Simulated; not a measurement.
System: the U¹⁴⁺ ion, configuration [Xe] 4f14 5d10. Theory: scalar-relativistic Kohn-Sham, LDA (Slater exchange, VWN5 correlation), spin-unpolarised, spherical densities, finite nucleus (computed with the in-house radial solver).

Wanted: the number of electrons inside radius r (solid) and the radial density 4πr²ρ (dashed).

The count levels off at 78 electrons. Half of them lie within 0.286 bohr, 90 % within 0.823 bohr and 99 % within 1.29 bohr. The radial density has minima at 0.0173, 0.0749 and 0.209 bohr, where the count stands at 1.8, 10.9 and 30.1; these part the shells that the density resolves.

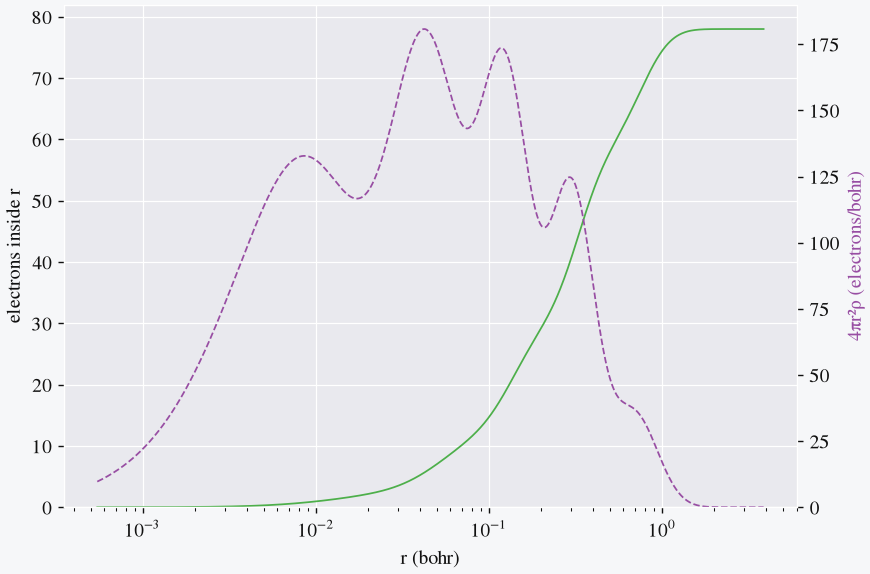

Timing: the run behind this took 11 s of wall time on one thread (processor not recorded).
